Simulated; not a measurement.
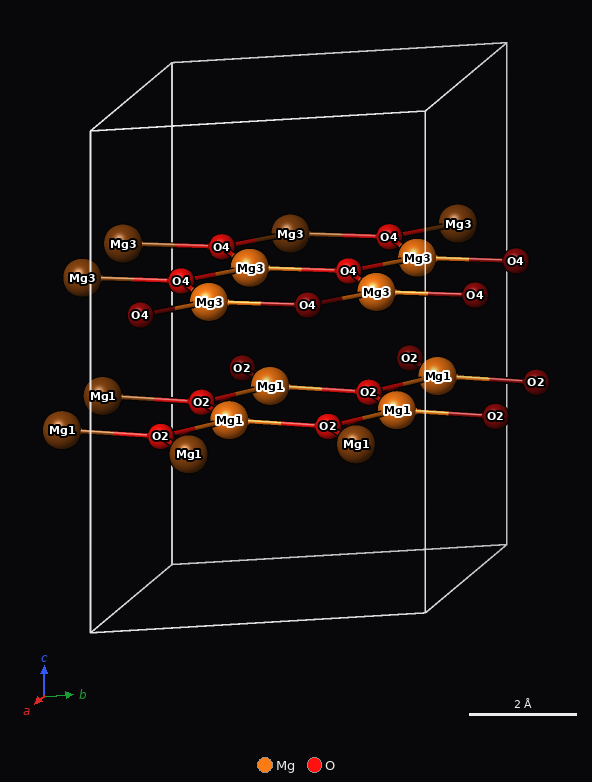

Fig. 1: The structure (ball-and-stick view of the 2 × 2 repeat of the cell, with the vacuum cut short, seen slightly off an axis; neighbours outside the cell are drawn fainter; atoms are numbered from 1 in the order of the input). Near neighbours in the crystal (not all of them lie inside the picture): Mg has 3 O at 1.89 to 1.92 Å; O has 3 Mg at 1.89 to 1.92 Å.

## Single-point calculation of MgO

MgO (slab, 4 atoms in the cell), set up with DFT, PBE, dispersion d3bj, plane waves, PAW.

### Input file
```yaml
crystal:
  lattice:
    - [3.2942177689, 0.0, 0.0]
    - [-1.6471088845, 2.8528762735, 0.0]
    - [0.0, 0.0, 32.6]
  atoms:
    - { symbol: Mg, position: [0.3333333334, 0.6666666667, 0.4600230656] }
    - { symbol: O, position: [0.6698854015, 0.3397708031, 0.4591208236] }
    - { symbol: Mg, position: [0.8333333334, 0.6666666667, 0.5399769344] }
    - { symbol: O, position: [0.1698854015, 0.3397708031, 0.5408791764] }
  periodic: [true, true, false]
basis:
  ecutwfc: "520 ev"
kpoints:
  mp_grid: { grid: [12, 12, 1] }
hamiltonian:
  xc: pbe
  dispersion: d3bj
scf:
  occupations: { method: gaussian, width: 0.02 }
  max_iter: 50
output:
  forces: true
  eigenvalues: true
  stress: true
```

Launch command:
```bash
dft run input.yaml --threads 1 --pin off --max-ram 2560MiB --backend cpu --events-out ev --progress --plain --runs-dir out
```

### Log
```
Error: YAML parse error: error: line 13 column 12: unknown unit factor `ev` — a unit is read by its exact case: `eV` is a unit here, `ev` is not
  --> <input>:13:12
   |
11 |   periodic: [true, true, false]
12 | basis:
13 |   ecutwfc: "520 ev"
   |            ^ unknown unit factor `ev` — a unit is read by its exact case: `eV` is a unit here, `ev` is not
14 | kpoints:
15 |   mp_grid: { grid: [12, 12, 1] }
   |
```

### Outcome

```json
{"quantity": "outcome", "value": "refused by the program"}
{"quantity": "hardware", "value": "1 thread of Intel Xeon (Sapphire Rapids), 176 GiB of memory available, shared host"}
```

### Diagnosis

This input holds a deliberate fault: a cutoff in the wrong unit (`basis.ecutwfc`). The program refused the input: “YAML parse error: error: line 13 column 12: unknown unit factor `ev` — a unit is read by its exact case: `eV` is a unit here, `ev` is not --> <input>:13:12 | 11 | periodic: [true, true, false] 12 | basis: 13 | ecutwfc: "520 ev" | ^ unknown unit factor `ev` — a unit is read by its exact case: `eV` is a unit here, `ev` …”

The run behind this (4 atoms in its input) lasted 0.03 s of wall time on one thread of Intel Xeon Platinum 8488C (Sapphire Rapids). The machine was shared, so the time is rough. The program was a development build.
